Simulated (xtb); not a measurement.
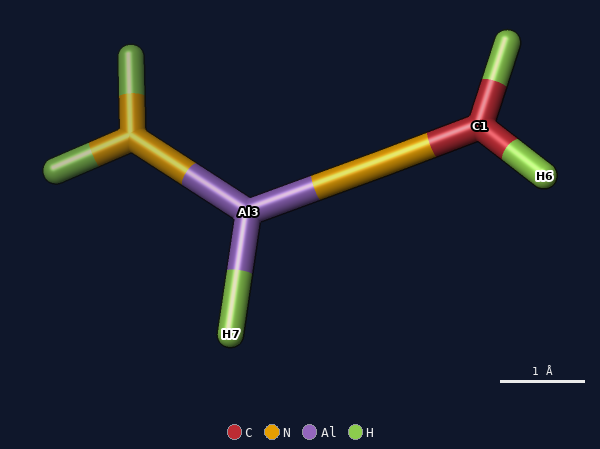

*The input geometry (stick view, seen at a tilt; atoms are numbered from 1 in the order of the input). Sticks mark near contacts.*

Bond lengths as drawn: Al–H 1.52 Å, Al–N 1.78 Å, C–H 1.10 Å, C–N 1.25 Å and H–N 1.01 Å.

Geometry relaxation, with input and output: CH$_{5}$AlN$_{2}$ (part 1 of 2)

- system: CH$_{5}$AlN$_{2}$
- method: GFN2-xTB (xtb 6.7.1 later snapshot)

The geometry comes from this level: GFN2-xTB.

## What the program printed
```
* xtb version 6.7.1
   ID    Z sym.   atoms
    1    6 C      1
    2    7 N      2, 4
    3   13 Al     3
    4    1 H      5-9

           -------------------------------------------------
          |                Calculation Setup                |
           -------------------------------------------------

          program call               : xtb struc.xyz --opt tight -I detailed.inp --gfn 2
          coordinate file            : struc.xyz
          omp threads                :                     1

           -------------------------------------------------
          |                 G F N 2 - x T B                 |
           -------------------------------------------------

      * Hamiltonian:
        H0-scaling (s, p, d)           1.850000    2.230000    2.230000
        zeta-weighting                 0.500000
      * Dispersion:
        s8                             2.700000
        a1                             0.520000
        a2                             5.000000
        s9                             5.000000
      * Repulsion:
        kExp                           1.500000    1.000000
        rExp                           1.000000
      * Coulomb:
        alpha                          2.000000
        third order                    shell-resolved
        anisotropic                    true
        a3                             3.000000
        a5                             4.000000
        cn-shift                       1.200000
        cn-exp                         4.000000
        max-rad                        5.000000

          ...................................................
          :                      SETUP                      :
          :.................................................:
          :  # basis functions                  27          :
          :  # atomic orbitals                  26          :
          :  # shells                           14          :
          :  # electrons                        22          :
          :  max. iterations                   250          :
          :  Hamiltonian                  GFN2-xTB          :
          :  restarted?                      false          :
          :  GBSA solvation                  false          :
          :  PC potential                    false          :
          :  electronic temp.          300.0000000     K    :
          :  accuracy                    1.0000000          :
          :  -> integral cutoff          0.2500000E+02      :
          :  -> integral neglect         0.1000000E-07      :
          :  -> SCF convergence          0.1000000E-05 Eh   :
          :  -> wf. convergence          0.1000000E-03 e    :
          :  Broyden damping             0.4000000          :
          :  net charge                          0          :
          :  unpaired electrons                  0          :
          ...................................................

 iter      E             dE          RMSdq      gap      omega  full diag
   1    -11.6591259 -0.116591E+02  0.206E+01    2.57       0.0  T
   2    -11.7286349 -0.695090E-01  0.983E+00    2.43       1.0  T
   3    -11.7284478  0.187087E-03  0.616E+00    2.62       1.0  T
   4    -11.7517955 -0.233477E-01  0.112E+00    2.12       1.0  T
   5    -11.7565103 -0.471474E-02  0.469E-01    2.36       1.0  T
   6    -11.7571854 -0.675127E-03  0.211E-01    2.28       1.0  T
   7    -11.7572159 -0.305659E-04  0.109E-01    2.30       1.0  T
   8    -11.7572205 -0.456424E-05  0.457E-02    2.29       1.0  T
   9    -11.7572202  0.307089E-06  0.221E-02    2.30       1.5  T
  10    -11.7572222 -0.199433E-05  0.473E-03    2.30       7.0  T
  11    -11.7572222 -0.496595E-07  0.103E-03    2.30      32.2  T
  12    -11.7572222 -0.196376E-08  0.219E-04    2.30     152.0  T
  13    -11.7572222 -0.626699E-10  0.835E-05    2.30     399.3  T

   *** convergence criteria satisfied after 13 iterations ***

         #    Occupation            Energy/Eh            Energy/eV
      -------------------------------------------------------------
         1        2.0000           -0.6291764             -17.1208
       ...           ...                  ...                  ...
         5        2.0000           -0.4995054             -13.5922
         6        2.0000           -0.4968489             -13.5199
         7        2.0000           -0.4674918             -12.7211
         8        2.0000           -0.4374090             -11.9025
         9        2.0000           -0.3999517             -10.8832
        10        2.0000           -0.3769804             -10.2582
        11        2.0000           -0.3465507              -9.4301 (HOMO)
        12                         -0.2620330              -7.1303 (LUMO)
        13                         -0.1993762              -5.4253
        14                         -0.1341803              -3.6512
        15                         -0.0805836              -2.1928
        16                         -0.0491331              -1.3370
       ...                                ...                  ...
        26                          1.1079427              30.1487
      -------------------------------------------------------------
                  HL-Gap            0.0845178 Eh            2.2998 eV
             Fermi-level           -0.3042919 Eh           -8.2802 eV

 SCC (total)                   0 d,  0 h,  0 min,  0.004 sec
 SCC setup                      ...        0 min,  0.000 sec (  1.482%)
 Dispersion                     ...        0 min,  0.000 sec (  0.781%)
 classical contributions        ...        0 min,  0.000 sec (  0.168%)
 integral evaluation            ...        0 min,  0.000 sec ( 12.370%)
 iterations                     ...        0 min,  0.002 sec ( 60.614%)
 molecular gradient             ...        0 min,  0.001 sec ( 22.443%)
 printout                       ...        0 min,  0.000 sec (  1.818%)

         :::::::::::::::::::::::::::::::::::::::::::::::::::::
         ::                     SUMMARY                     ::
         :::::::::::::::::::::::::::::::::::::::::::::::::::::
         :: total energy             -11.599685791326 Eh    ::
         :: gradient norm              0.000542711619 Eh/a0 ::
         :: HOMO-LUMO gap              2.299845834438 eV    ::
         ::.................................................::
         :: SCC energy               -11.757221945050 Eh    ::
         :: -> isotropic ES            0.047750678217 Eh    ::
         :: -> anisotropic ES          0.007895461784 Eh    ::
         :: -> anisotropic XC          0.006212844945 Eh    ::
         :: -> dispersion             -0.003647125919 Eh    ::
         :: repulsion energy           0.157536153725 Eh    ::
         :: add. restraining           0.000000000000 Eh    ::
         :: total charge               0.000000000000 e     ::
         :::::::::::::::::::::::::::::::::::::::::::::::::::::

      -----------------------------------------------------------
     |                   =====================                   |
     |                        A N C O P T                        |
     |                   =====================                   |
     |               Approximate Normal Coordinate               |
     |                Rational Function Optimizer                |
      -----------------------------------------------------------

          ...................................................
          :                      SETUP                      :
          :.................................................:
          :   optimization level             tight          :
          :   max. optcycles                   200          :
          :   ANC micro-cycles                  20          :
          :   degrees of freedom                21          :
          :.................................................:
          :   RF solver                   davidson          :
          :   write xtbopt.log                true          :
          :   linear?                        false          :
          :   energy convergence         0.1000000E-05 Eh   :
          :   grad. convergence          0.8000000E-03 Eh/α :
          :   maximum RF displ.          1.0000000          :
          :   Hlow (freq-cutoff)         0.1000000E-01      :
          :   Hmax (freq-cutoff)         5.0000000          :
          :   S6 in model hess.         20.0000000          :
          ...................................................

generating ANC from exact Hessian ...
Using Lindh-Hessian (1995)
 Shifting diagonal of input Hessian by    1.0052084627168842E-002
 Lowest  eigenvalues of input Hessian
    0.010000    0.000000    0.000000    0.000000    0.000000    0.000000
    0.000000    0.010616    0.010799    0.016340    0.017917    0.023941
    0.029673    0.049440    0.071012    0.097084    0.135548    0.208199
 Highest eigenvalues
    0.591102    0.887474    1.304502    1.352510    1.506474    2.244097

........................................................................
.............................. CYCLE    1 ..............................
........................................................................

 iter      E             dE          RMSdq      gap      omega  full diag
   1    -11.7572222 -0.117572E+02  0.237E-05    2.30       0.0  T
   2    -11.7572222 -0.314415E-12  0.111E-05    2.30    3012.0  T
   3    -11.7572222 -0.444089E-13  0.105E-05    2.30    3177.8  T
     SCC iter.                  ...        0 min,  0.001 sec
     gradient                   ...        0 min,  0.001 sec
 * total energy  :   -11.5996858 Eh     change       -0.5661249E-11 Eh
   gradient norm :     0.0005428 Eh/α   predicted     0.0000000E+00 (-100.00%)
   displ. norm   :     0.0138818 α      lambda       -0.1884308E-05
   maximum displ.:     0.0122085 α      in ANC's #2, #8, #6, ...

   *** GEOMETRY OPTIMIZATION CONVERGED AFTER 1 ITERATIONS ***

------------------------------------------------------------------------
 total energy gain   :        -0.0000000 Eh       -0.0000 kcal/mol
 total RMSD          :         0.0000001 a0        0.0000 Å
 total power (kW/mol):        -0.0000000 (step)   -0.0000 (real)
------------------------------------------------------------------------

 ANCopt (total)                0 d,  0 h,  0 min,  0.003 sec
 optimizer setup                ...        0 min,  0.000 sec (  2.375%)
 model hessian                  ...        0 min,  0.000 sec (  4.562%)
 ANC generation                 ...        0 min,  0.000 sec (  3.667%)
 coordinate transformation      ...        0 min,  0.000 sec (  0.338%)
 single point calculation       ...        0 min,  0.002 sec ( 75.365%)
 optimization log               ...        0 min,  0.000 sec (  2.386%)
 hessian update                 ...        0 min,  0.000 sec (  0.087%)
 rational function              ...        0 min,  0.000 sec (  3.462%)

================
 final structure:
================
9
 xtb: 6.7.1
C           -0.10315000000000        2.02002000000000       -0.97450000000000
N            0.19299000000000        0.93125000000000       -0.44325000000000
Al           0.59390000000000       -0.62379000000000        0.31562000000000
N           -0.52307000000000       -1.88527000000000        0.89421000000000
H           -1.12875000000000        2.28544000000000       -1.25552000000000
H            0.64594000000000        2.78802000000000       -1.19775000000000
H            2.08558000000000       -0.87639000000000        0.48829000000000
H           -1.53487000000000       -1.89644000000000        0.82756000000000
H           -0.22858000000000       -2.74286000000000        1.34533000000000

 Bond Distances (Angstroems)
 ---------------------------
C1-N2=1.2471         C1-H5=1.0960         C1-H6=1.0958         N2-C1=1.2471         N2-Al3=1.7762        Al3-N2=1.7762
Al3-N4=1.7815        Al3-H7=1.5227        N4-Al3=1.7815        N4-H8=1.0141         N4-H9=1.0128         H5-C1=1.0960
H6-C1=1.0958         H7-Al3=1.5227        H8-N4=1.0141         H9-N4=1.0128
 C  H  Rav=1.0959 sigma=0.0001  Rmin=1.0958  Rmax=1.0960     2
 N  H  Rav=1.0134 sigma=0.0006  Rmin=1.0128  Rmax=1.0141     2
 N  C  Rav=1.2471 sigma=0.0000  Rmin=1.2471  Rmax=1.2471     1
 Al H  Rav=1.5227 sigma=0.0000  Rmin=1.5227  Rmax=1.5227     1
 Al N  Rav=1.7788 sigma=0.0027  Rmin=1.7762  Rmax=1.7815     2

 selected bond angles (degree)
 --------------------
H5-C1-N2=122.88                H6-C1-N2=122.43                H6-C1-H5=114.69                Al3-N2-C1=179.31
N4-Al3-N2=128.11               H7-Al3-N2=114.51               H7-Al3-N4=117.38               H8-N4-Al3=127.74
H9-N4-Al3=124.19               H9-N4-H8=108.06

 selected dihedral angles (degree)
```

Run time: the xtb run behind this (9 atoms in its input) took 0.03 s on one thread of Arm Neoverse V1. Launch command: `xtb struc.xyz --opt tight -I detailed.inp --gfn 2 > xtb.out`. The host was shared with other jobs, which can slow a run.
